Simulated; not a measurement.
**F-GaN-H chair monolayer in a perpendicular field**

Aim: how the F-GaN-H chair monolayer screens a field along its normal, and what the field does to its bands. A positive field points along +c.

Main program and level: unnamed code; plane-wave DFT, PBE-D3(BJ), built-in PAW.

**1. Set-up**

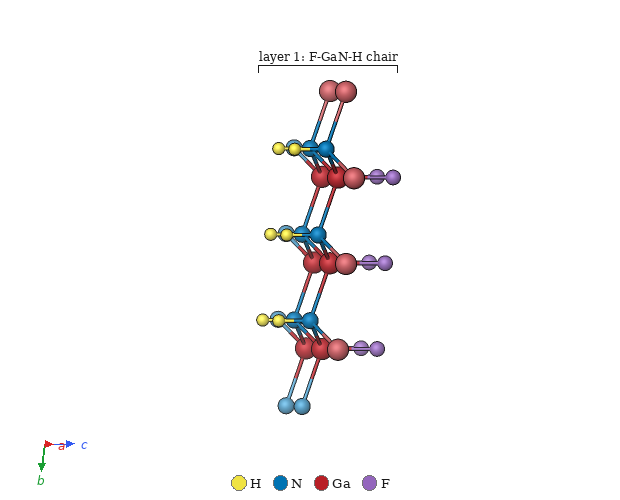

Start, viewed from the side, with the c axis across the page; hydrogen yellow, nitrogen blue, gallium red, fluorine purple. 2×3×1 cells are drawn. Some periodic images of atoms are drawn too.

The cell holds 4 atoms: 1 H, 1 N, 1 Ga and 1 F. Cell: a = 3.184 Å, b = 3.184 Å, c = 37.953 Å, α = 90.0°, β = 90.0°, γ = 120.0°. Vacuum lies along c.

**2. Relaxing the slab**

The starting cell is a guess, so the in-plane lattice and the atoms are relaxed first, with the slab cut off from its images along the normal.

Contents of input.yaml:

```yaml
crystal:
  lattice:
    - [3.1845, 0.0, 0.0]
    - [-1.59225, 2.7578578984, 0.0]
    - [0.0, 0.0, 37.9533333354]
  atoms:
    - { symbol: H, position: [0.6666666667, 0.3333333333, 0.4545055331] }
    - { symbol: "N", position: [0.6666666667, 0.3333333333, 0.4813806429] }
    - { symbol: Ga, position: [0.3333333333, 0.6666666667, 0.498331284] }
    - { symbol: F, position: [0.3333333333, 0.6666666667, 0.5454944669] }
  periodic: [true, true, false]
kpoints:
  mp_grid: { grid: [12, 12, 1] }
hamiltonian:
  xc: pbe
  dispersion: d3bj
scf:
  occupations: { method: fermi_dirac, width: 0.05 }
  convergence: { dr2_threshold: 1.0e-09 }
relax:
  f_tol: 0.004
  max_steps: 90
  cell: {}
output:
  write_potential: true
  write_density: true
  volumetric_format: npy
```

Command:

```console
$ dft run input.yaml --threads 2 --pin off --max-ram 3072MiB --backend cpu --events-out ev --progress --plain --runs-dir out
```

Numbers of over 12 decimals in the logs are rounded to 6 here.

Output:

```text
Warning: relax.cell: scf.convergence.dr2_threshold = 1e-9 eV is looser than the 2.21004026171e-10 eV advised for a relaxation that steers and ends on the stress (1e-10 eV for each atom of the cell: 4, times the square of relax.cell.stress_2d_tol = 0.05 N/m over 13.5 Å (the atoms' height at the walk's start and 5 Å past either face), 3.717e-2 GPa, over a crystal's default 0.05). What an SCF threshold leaves in a stress goes as its square root, and in the free energy as the threshold itself, and one threshold admits the most on a small cell: [figures from the program's tests cut] Set scf.convergence.dr2_threshold to 2.21004026171e-10 eV or tighter. [rest of the remark cut]
Engine: dft, aarch64-unknown-linux-gnu
Pseudopotentials: kind: paw
Pseudopotential: H, paw, valence charge 1, recommended cutoff 420 eV (normal), H.paw
Pseudopotential: N, paw, valence charge 5, recommended cutoff 420 eV (normal), N.paw
Pseudopotential: Ga, paw, valence charge 13, recommended cutoff 420 eV (normal), Ga.paw
Pseudopotential: F, paw, valence charge 7, recommended cutoff 420 eV (normal), F.paw
Functional definition: PBE
  parameter kappa = 0.804
  parameter beta = 0.066725
  exchange = pbe_x(kappa = kappa, mu = beta*pi^2/3)
  correlation = pbe_c(beta = beta)
Crystal: 4 atoms, lattice volume = 333.321 Å³
Basis set: ecut = 420 eV, 6547 PW (Γ), exchange–correlation on 48×48×512 points (8 copies of the dense FFT grid, shifted against one another)
Bands: 17, of which v1, the nominal top of the filled ones, is band 13 counted from 1 (12 counted from 0)
Symmetry: 6 space group operations
Space group: P3m1 (ITA 156), of the structure as read, at distance tolerance 6.9e-5 Å
k-points: 19 of 144 (time reversal used)
Non-local potential: H, projectors of the file, l = 0: 2, l = 1: 1
Non-local potential: N, projectors of the file, l = 0: 2, l = 1: 2, l = 2: 1
Non-local potential: Ga, projectors of the file, l = 0: 2, l = 1: 2, l = 2: 3, l = 3: 1
Non-local potential: F, projectors of the file, l = 0: 2, l = 1: 2, l = 2: 1
PAW form: soft (Blöchl's): semilocal exchange-correlation on the pseudo side does not see the compensation charge
PAW one-centre angular grid: H, 110 points (default); XC on 64 Gauss nodes
PAW one-centre angular grid: N, 110 points (default); XC on 64 Gauss nodes
PAW one-centre angular grid: Ga, 590 points (default); XC on 64 Gauss nodes
PAW one-centre angular grid: F, 110 points (default); XC on 64 Gauss nodes
Initial density: superposition of atomic densities (neutral atoms: chi_scale 0, normalization atom), corrected by the library's trained network
Initial wavefunctions: pseudopotential atomic-orbital guess
Functional: x = pbe(κ = 0.804, μ = 0.219515), c = pbe(β = 0.066725)
SCF iter   1: F=—  HF=-4992.630311 eV  |F-HF|=—  |Δ(HF+E_count)|=         —  Δρ=1.16e-3  dr2=7.93e-3  ethr=1.77e-3  ⟨swp⟩=9.4  Hψ=2326  notcnv=0
preconditioner: auto → Resta (q_TF=auto, 1.783 Å⁻¹)  ε∞=1.5  [insulator: Δε(μ)=1.817 eV  Ē_g=14.767 eV  σ=0.050 eV  W_gap=1.00  n_scr=20 (ndim 8)  ℏωp=10.4 eV  f_vac=0.842  D(μ)=0.00/eV (n_scr^D=0)  ε∞_Penn≈1.5  vacuum switching on, ρ_ref=1.6e-2 e/Å³]
SCF iter   2: F=—  HF=-4992.632040 eV  |F-HF|=—  |Δ(HF+E_count)|=   1.73e-3  Δρ=7.34e-4  dr2=2.32e-3  ethr=3.05e-5  ⟨swp⟩=3.3  Hψ=933  notcnv=0
SCF iter   3: F=—  HF=-4992.632602 eV  |F-HF|=—  |Δ(HF+E_count)|=   5.62e-4  Δρ=6.73e-4  dr2=1.83e-3  ethr=8.93e-6  ⟨swp⟩=2.5  Hψ=665  notcnv=0
SCF iter   4: F=—  HF=-4992.632390 eV  |F-HF|=—  |Δ(HF+E_count)|=   2.12e-4  Δρ=1.86e-4  dr2=9.38e-5  ethr=7.04e-6  ⟨swp⟩=3.1  Hψ=665  notcnv=0
SCF iter   5: F=—  HF=-4992.632352 eV  |F-HF|=—  |Δ(HF+E_count)|=   3.73e-5  Δρ=3.57e-5  dr2=3.11e-6  ethr=3.61e-7  ⟨swp⟩=3.2  Hψ=651  notcnv=0
SCF iter   6: F=—  HF=-4992.632355 eV  |F-HF|=—  |Δ(HF+E_count)|=   2.68e-6  Δρ=1.20e-5  dr2=3.51e-7  ethr=1.20e-8  ⟨swp⟩=2.9  Hψ=638  notcnv=0
SCF iter   7: F=—  HF=-4992.632356 eV  |F-HF|=—  |Δ(HF+E_count)|=   1.42e-6  Δρ=3.98e-6  dr2=3.40e-8  ethr=1.35e-9  ⟨swp⟩=2.9  Hψ=608  notcnv=0
SCF iter   8: F=—  HF=-4992.632356 eV  |F-HF|=—  |Δ(HF+E_count)|=   3.46e-8  Δρ=1.38e-6  dr2=3.46e-9  ethr=1.31e-10  ⟨swp⟩=2.8  Hψ=651  notcnv=0
SCF iter   9: F=-4992.632356 eV  HF=-4992.632356 eV  |F-HF|=6.73e-11  |Δ(HF+E_count)|=   4.75e-9  Δρ=4.15e-7  dr2=3.14e-10  ethr=3.85e-12  ⟨swp⟩=10.6  Hψ=2424  notcnv=0
SCF 1 converged in 9 iterations: F = -4992.632356 eV  dr2 = 3.14e-10
  greatest PAW one-centre occupation: 0.996 electrons in one spin orbital (limit 2), on the Ga atom at site 2 (counted from 0), in its partial waves of l = 2
relax step   1: F+E_penalty+E_count = -4992.63235649 eV  Δ(F+E_penalty+E_count) = +0.000e0 eV  max|allowed force component| = 2.117e0 eV/Å  Δτ_max = 0.0000 Å  P = +3.084 N/m  Ω = 333.321 Å³  fix = [c, alpha, beta]  reactions: c +0.000 N/m  (9 SCF iters, accepted)
Crystal: 4 atoms, lattice volume = 338.557 Å³
Basis set: ecut = 420 eV, 6715 PW (Γ), exchange–correlation on 48×48×512 points (8 copies of the dense FFT grid, shifted against one another)
Initial density: handed on by an earlier stage of this run
Initial wavefunctions: those handed on with the density
iter 1 solved again at ethr=6.13e-5 eV; its pass at ethr=3.10e-3 eV (dr2=1.59e-2 eV) is discarded
SCF iter   1: F=—  HF=-4992.699115 eV  |F-HF|=—  |Δ(HF+E_count)|=         —  Δρ=1.84e-3  dr2=1.60e-2  ethr=6.13e-5  ⟨swp⟩=1.9  Hψ=2259  notcnv=0
preconditioner: auto → Resta (q_TF=auto, 1.779 Å⁻¹)  ε∞=1.5  [insulator: Δε(μ)=1.846 eV  Ē_g=14.456 eV  σ=0.050 eV  W_gap=1.00  n_scr=20 (ndim 8)  ℏωp=10.3 eV  f_vac=0.845  D(μ)=0.00/eV (n_scr^D=0)  ε∞_Penn≈1.5  vacuum switching on, ρ_ref=1.5e-2 e/Å³]
SCF iter   2: F=—  HF=-4992.695055 eV  |F-HF|=—  |Δ(HF+E_count)|=   4.06e-3  Δρ=1.16e-3  dr2=2.53e-3  ethr=6.13e-5  ⟨swp⟩=3.3  Hψ=731  notcnv=0
SCF iter   3: F=—  HF=-4992.694572 eV  |F-HF|=—  |Δ(HF+E_count)|=   4.82e-4  Δρ=4.50e-4  dr2=5.33e-4  ethr=9.72e-6  ⟨swp⟩=2.7  Hψ=655  notcnv=0
SCF iter   4: F=—  HF=-4992.694522 eV  |F-HF|=—  |Δ(HF+E_count)|=   5.07e-5  Δρ=2.79e-4  dr2=1.49e-4  ethr=2.05e-6  ⟨swp⟩=2.8  Hψ=511  notcnv=0
SCF iter   5: F=—  HF=-4992.694502 eV  |F-HF|=—  |Δ(HF+E_count)|=   1.95e-5  Δρ=7.46e-5  dr2=9.49e-6  ethr=5.74e-7  ⟨swp⟩=2.6  Hψ=701  notcnv=0
SCF iter   6: F=—  HF=-4992.694448 eV  |F-HF|=—  |Δ(HF+E_count)|=   5.44e-5  Δρ=1.87e-5  dr2=9.69e-7  ethr=3.65e-8  ⟨swp⟩=2.7  Hψ=614  notcnv=0
SCF iter   7: F=—  HF=-4992.694451 eV  |F-HF|=—  |Δ(HF+E_count)|=   2.86e-6  Δρ=5.79e-6  dr2=5.30e-8  ethr=3.73e-9  ⟨swp⟩=3.2  Hψ=684  notcnv=0
[...]
relax step   4: F+E_penalty+E_count = -4992.70911078 eV  Δ(F+E_penalty+E_count) = -1.009e-4 eV  max|allowed force component| = 8.719e-3 eV/Å  Δτ_max = 0.0044 Å  P = +0.024 N/m  Ω = 345.401 Å³  energy of the carried Pulay correction = -6.535e-3 eV  fix = [c, alpha, beta]  reactions: c +0.000 N/m  (7 SCF iters, accepted)
[...]
relax step   5: F+E_penalty+E_count = -4992.70902681 eV  Δ(F+E_penalty+E_count) = +8.397e-5 eV  max|allowed force component| = 1.954e-3 eV/Å  Δτ_max = 0.0006 Å  P = +0.004 N/m  Ω = 345.578 Å³  energy of the carried Pulay correction = -6.629e-3 eV  fix = [c, alpha, beta]  reactions: c +0.000 N/m  (6 SCF iters, accepted)
[...]
relax step   6: F+E_penalty+E_count = -4992.71739571 eV  Δ(F+E_penalty+E_count) = -8.369e-3 eV  max|allowed force component| = 1.316e-3 eV/Å  Δτ_max = 0.0000 Å  P = +0.181 N/m  Ω = 345.578 Å³  fix = [c, alpha, beta]  reactions: c +0.000 N/m  stress off target by 1.81e-1 N/m on what of the cell is left free  SCF on the basis re-selected at this cell (its energy is not comparable with the rows above)  (9 SCF iters)
[...]
relax step   7: F+E_penalty+E_count = -4992.71699517 eV  Δ(F+E_penalty+E_count) = +4.005e-4 eV  max|allowed force component| = 2.138e-3 eV/Å  Δτ_max = 0.0009 Å  P = +0.013 N/m  Ω = 346.639 Å³  energy of the carried Pulay correction = -5.696e-4 eV  fix = [c, alpha, beta]  reactions: c +0.000 N/m  (7 SCF iters, accepted)
iter 1 solved again at ethr=9.43e-7 eV; its pass at ethr=3.10e-3 eV (dr2=2.45e-4 eV) is discarded
SCF iter   1: F=—  HF=-4992.716822 eV  |F-HF|=—  |Δ(HF+E_count)|=         —  Δρ=3.52e-5  dr2=1.63e-7  ethr=9.43e-7  ⟨swp⟩=4.9  Hψ=3459  notcnv=0
eigensolver tolerance schedule: the retry pair's looser diagonalisation over-reported the residual by 1498.58 of it (diagonalisation noise at 0.84 of the residual, at the tolerance the schedule requests for it); recorded, not acted on — ethr = c·dr2/N_el stays at c = 1.0e-1
preconditioner: auto → Resta (q_TF=auto, 1.772 Å⁻¹)  ε∞=1.5  [insulator: Δε(μ)=2.337 eV  Ē_g=14.597 eV  σ=0.050 eV  W_gap=1.00  n_scr=20 (ndim 8)  ℏωp=10.2 eV  f_vac=0.846  D(μ)=0.00/eV (n_scr^D=0)  ε∞_Penn≈1.5  vacuum switching on, ρ_ref=1.5e-2 e/Å³]
SCF iter   2: F=—  HF=-4992.717233 eV  |F-HF|=—  |Δ(HF+E_count)|=   4.11e-4  Δρ=1.74e-5  dr2=7.43e-8  ethr=6.29e-10  ⟨swp⟩=4.1  Hψ=933  notcnv=0
SCF iter   3: F=—  HF=-4992.717446 eV  |F-HF|=—  |Δ(HF+E_count)|=   2.12e-4  Δρ=8.48e-6  dr2=3.40e-8  ethr=2.86e-10  ⟨swp⟩=2.6  Hψ=592  notcnv=0
SCF iter   4: F=—  HF=-4992.717547 eV  |F-HF|=—  |Δ(HF+E_count)|=   1.02e-4  Δρ=1.43e-6  dr2=1.44e-9  ethr=1.31e-10  ⟨swp⟩=3.1  Hψ=681  notcnv=0
iter 5 met the thresholds in force, and the SCF goes on: an eigenvalue changes by 5.29 meV, over its tolerance of 1.06 meV (output.eigenvalues, Limitations)
SCF iter   5: F=-4992.717557 eV  HF=-4992.717556 eV  |F-HF|=5.80e-7  |Δ(HF+E_count)|=   8.69e-6  Δρ=2.31e-7  dr2=8.61e-11  ethr=3.85e-12  ⟨swp⟩=17.0  Hψ=3140  notcnv=0
iter 6 met the thresholds in force, and the SCF goes on: an eigenvalue changes by 5.05 meV, over its tolerance of 1.02 meV (output.eigenvalues, Limitations)
SCF iter   6: F=-4992.717557 eV  HF=-4992.717556 eV  |F-HF|=1.82e-7  |Δ(HF+E_count)|=   3.98e-7  Δρ=9.44e-8  dr2=1.30e-11  ethr=1.00e-12  ⟨swp⟩=8.7  Hψ=2240  notcnv=0
Mixer restart at iter 6: flushing history
SCF iter   7: F=-4992.717557 eV  HF=-4992.717557 eV  |F-HF|=5.28e-11  |Δ(HF+E_count)|=   1.82e-7  Δρ=4.84e-8  dr2=7.95e-12  ethr=1.00e-12  ⟨swp⟩=8.3  Hψ=2129  notcnv=0
SCF 8 converged in 7 iterations: F = -4992.717557 eV  dr2 = 7.95e-12
relax step   8: F+E_penalty+E_count = -4992.71755653 eV  Δ(F+E_penalty+E_count) = -5.614e-4 eV  max|allowed force component| = 1.951e-3 eV/Å  Δτ_max = 0.0000 Å  P = +0.018 N/m  Ω = 346.639 Å³  fix = [c, alpha, beta]  reactions: c +0.000 N/m  stress off target by 1.81e-2 N/m on what of the cell is left free  SCF on the basis re-selected at this cell (its energy is not comparable with the rows above)  (7 SCF iters)
basis re-selected at this cell: Δ(F+E_penalty+E_count) = -5.614e-4 eV, ΔP = +0.005 N/m vs the last step (what re-selecting the basis moved, of the pressure what is left beyond the Pulay correction that the steps carried, after the strain that the cell walked since its last selection, with what the two solves' SCF thresholds leave and, on support functions, any second-order correction that the steps lacked; it is no m [...]
WARN: The output density's exchange-correlation potential varies sharply where the density is thin. Do not read a vacuum level from v_tot or v_xc, or from such a field of the output density. On a cell that repeats whose density bears no net charge and no dipole along the vacuum's axis use v_es (v_loc + v_h of the components); under efield.dipole_correction with no amplitude use v_es + v_field, which holds any externa [...]
SCF converged after 7 iterations
an eigenvalue changed by more than its tolerance at an iteration that met the thresholds in force, so the SCF went on 2 times, its first undamped step at iteration 6: the last check found none over its tolerance
Free energy (F): -4992.717557 eV
Harris-Foulkes:  -4992.717557 eV  (|F-HF|=5.28e-11)
Internal energy: -4992.717557 eV  (E = F + TS)
E sigma→0 (E₀):  -4992.717557 eV
Fermi energy:    -6.126147 eV
--- Per-component energies (eV) ---
  E_band       = -415.478278
  E_kinetic    = 465.310793
  E_local      = -58406.469722  (includes V_loc(G=0)·N_el)
  E_nonlocal   = 550.739110
  E_hartree    = 28863.651800
  E_xc         = -215.813737
  E_vxc        = -245.597073  (∫ρ·V_xc dr)
  E_paw        = -2322.928025  (= ΣΔE_a)
  E_vpaw       = -506.765763  (= ΣTr[D̂ρ^β])
  E_aug_tail   = 0.000793  (compensation charges beyond the density's cutoff)
  E_ewald      = 26073.092219
  E_disp       = -0.300787  (pairwise vdW)
  E_smearing   = -0.000000  (= −TS)
  E_closure    = 0.000000  (closes the sum)
  Σ components = -4992.717557   (vs F -4992.717557, Δ=0.00e0)
--- Forces (eV/Å), atoms counted from 1 ---
  atom   1  H      0.00000000    -0.00000000    -0.00180974
  atom   2  N      0.00000000     0.00000000     0.00194941
  atom   3  Ga     0.00000000    -0.00000000    -0.00108274
  atom   4  F     -0.00000000    -0.00000000     0.00093489
  max |Σ_I F_I| component: 8.18e-6 eV/Å
--- 2D stress c σ (N/m, compression-positive) ---
        0.018128      -0.000000      -0.000000
        0.000000       0.018128      -0.000000
       -0.000000      -0.000000       0.000000
  P = ½ c Tr σ = 0.0181 N/m
--- Band table (eV; the first three rows and the last of 19) ---
  k-point 0: bands = [... 9 lower, -8.0207, -8.0207, -7.3592, -7.3592, -5.0213 (-5.0213°), -3.6069 (-3.6489°?), -3.2740, -2.6667]
  k-point 1: bands = [... 9 lower, -8.3494, -8.1071, -7.5198, -7.3743, -4.7488 (-4.7488°), -3.4375 (-3.5069°?), -3.0899, -2.5083]
  k-point 2: bands = [... 9 lower, -8.8952, -8.3360, -7.7598, -7.4128, -4.2174 (-4.2174°), -2.9993, -2.5898, -2.0497]
  k-point 18: bands = [... 9 lower, -11.0432, -9.0916, -8.1015, -8.0416, 0.2903, 0.5657, 0.5747, 0.6926]
  ° read free of the cell's end (the report's vacuum.weakly_bound_levels)
  °? not known for the slab's own: over its row's bound_up_to_ev there, or no deeper under its free states than its continued_xc_part_ev in size
--- Relaxed structure (6 steps of the walk, 6 accepted, 2 SCFs on fresh bases) ---
  F+E_penalty+E_count = -4992.71755653 eV   max|allowed force component| = 1.951e-3 eV/Å   (the final SCF, on the basis selected at the relaxed cell)
  cell:  # Å, volume = 346.6385 Å³
    - [3.247492, 4.662366118118359e-18, 0]
    - [-1.623746, 2.812411, 0]
    - [0, 0, 37.9533333354]
  atoms:
    - { symbol: H, position: [0.666667, 0.333333, 0.454420] }
    - { symbol: N, position: [0.666667, 0.333333, 0.481443] }
    - { symbol: Ga, position: [0.333333, 0.666667, 0.499093] }
    - { symbol: F, position: [0.333333, 0.666667, 0.544756] }
```

The job ended after 89 s (2 threads of Arm Neoverse N1, shared host; peak memory 0.61 GiB; 2.9 min of CPU time).

Step by step:

| step | energy less that of the first step (eV) | largest force component (eV/Å) | volume (Å³) |
| --- | --- | --- | --- |
| 1 | 0.0000 | 2.1169 | 333.32 |
| 2 | -0.0621 | 0.9340 | 338.56 |
| 3 | -0.0767 | 0.1417 | 344.74 |
| 4 | -0.0768 | 0.0087 | 345.40 |
| 5 | -0.0767 | 0.0020 | 345.58 |
| 6* | -0.0850 | 0.0013 | 345.58 |
| 7 | -0.0846 | 0.0021 | 346.64 |
| 8* | -0.0852 | 0.0020 | 346.64 |

Relaxation steps marked * repeat the geometry before them on a plane-wave basis chosen anew for their cell, so energy and pressure can jump there.

Forces are held to the 6 operations that the run works with; a distortion that breaks them can't arise in this run.

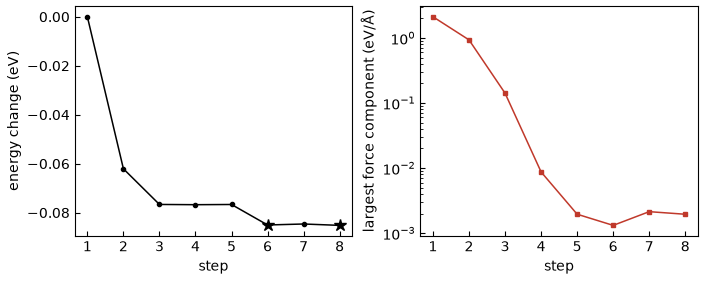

Energy and largest force along the relaxation. Stars mark steps on a basis chosen anew.

| cell as run | before | after | change |
| --- | --- | --- | --- |
| a (Å) | 3.184 | 3.247 | +2.0 % |
| b (Å) | 3.184 | 3.247 | +2.0 % |

The atoms that moved most (Å, along periodic axes as changes of fractional coordinates times the final cell, across vacuum about the mean position):

| atom | dx | dy | dz | length |
| --- | --- | --- | --- | --- |
| Ga3 | 0.000 | 0.000 | 0.029 | 0.029 |
| F4 | 0.000 | 0.000 | -0.028 | 0.028 |

The relaxed structure:

```xyz
4
Lattice="3.2475 0.0000 0.0000 -1.6237 2.8124 0.0000 0.0000 0.0000 37.9533" Properties=species:S:1:pos:R:3
H     1.6237    0.9375   17.2468
N     1.6237    0.9375   18.2724
Ga    0.0000    1.8749   18.9422
F     0.0000    1.8749   20.6753
```

This step gave:

```yaml
gap_on_the_k_mesh: 2.338 eV
```

The lattice constant a goes from 3.184 to 3.247 Å.

(Continued in part 2 of 2.)

[Logs are printed without paths, hosts, clocks, repeated set-up lines and the standing remarks that a program may print on its own settings, such as how far it seeks lower states.]

[Hosts, paths, dates, database ids (printed as entryN), source tags and the programs' standing remarks are cut or masked in the printed files.]

[Maps of the electrostatic potential energy from the program leave out the sawtooth potential of an applied field or a dipole correction, so their vacuum need not be flat; planar profiles and work functions include it.]
